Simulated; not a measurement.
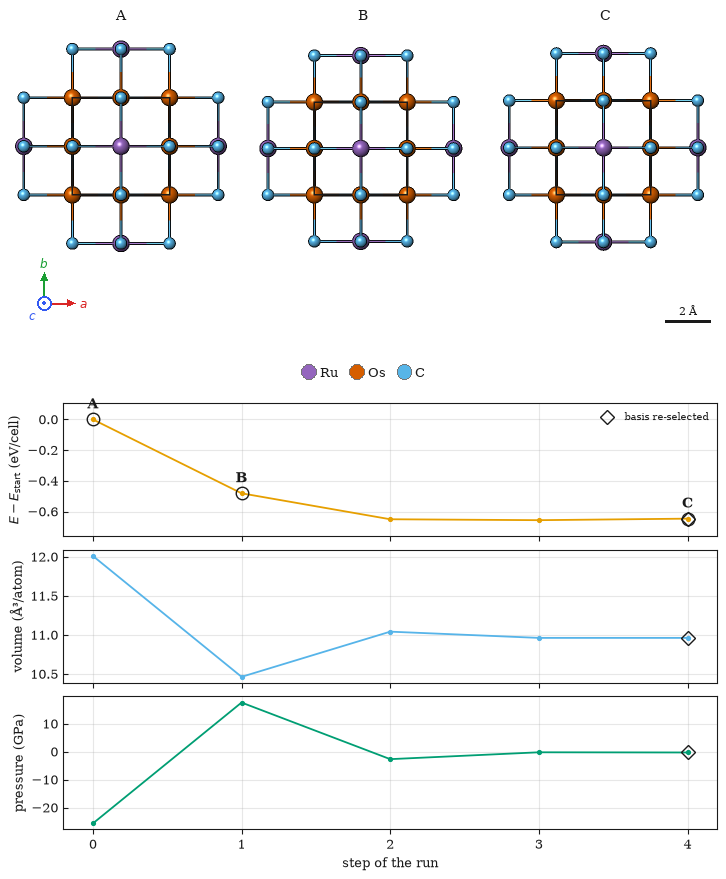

Frames of a relaxation of a crystal of Os3RuC3 (a generated structure, set up in Pm-3m) (coarse preliminary run), marked on the history of the run. Style: ball-and-stick. Shown: the cell of the calculation, along the c axis.

All numbers below come from an electronic-structure code, DFT PBE, scalar-relativistic, plane waves, PAW. Settings: plane-wave cutoff 420 eV; k-point mesh 4 × 4 × 4; occupations gaussian; smearing width 0.1 eV; no spin polarisation; cell and atoms relaxed; force threshold 0.04 eV/Å; at most 70 steps.

> Describe the path.

Over 3 accepted moves (4 points after the start) the energy falls by 0.646 eV per cell of the calculation. All forces vanish by symmetry, so only the cell relaxes. Pressure: −25.65 GPa at the start and −0.28 GPa at the end. The SCF was repeated once at an unchanged geometry on a basis and grid sized afresh for the cell, which shifted the energy by 10.0 meV per cell of the calculation at most. The atoms keep their places relative to the cell (all moves are under 0.005 Å). The volume changes by −8.7 %, with a = b = c 4.381 → 4.249 Å (−3.0 %). Near-neighbour distances that change, for instance: C–Ru 2.190 → 2.125 Å, C–Os 2.190 → 2.125 Å. The space group stays Pm-3m (No. 221). Cost: 12 s on 1 thread of Arm Neoverse V2 (shared host), peak memory 0.36 GiB. Energy changes below include the shifts from bases selected anew. From step 0 to 1: volume −12.9 %, energy −0.481 eV per cell of the calculation. From step 1 to 4: volume +4.8 %, energy −0.165 eV per cell of the calculation.
